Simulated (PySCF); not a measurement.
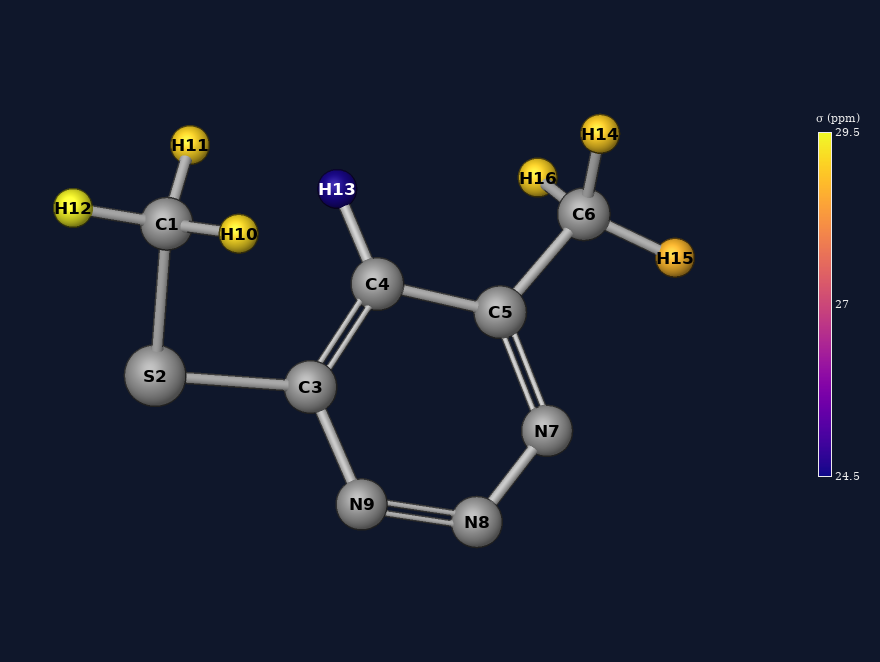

Atoms are coloured by their isotropic NMR shieldings (H only, the others grey). Geometry: an image of a reaction path computed with GFN2-xTB, not a minimum. Method: GIAO PBE0/pcSseg-1 NMR shielding, non-relativistic, gas phase (PySCF 2.14.0).

List the isotropic NMR shieldings of the H atoms.

| atom | σ (ppm) |
| --- | --- |
| H10 | 29.15 |
| H11 | 29.07 |
| H12 | 29.41 |
| H13 | 24.59 |
| H14 | 28.98 |
| H15 | 28.72 |
| H16 | 29.04 |

The PBE0/pcSseg-1 NMR shielding run behind this (16 atoms in its input) took 24 s of wall time on one thread of AMD EPYC 7B13, with a peak memory of 0.89 GiB. The host was shared with other jobs.
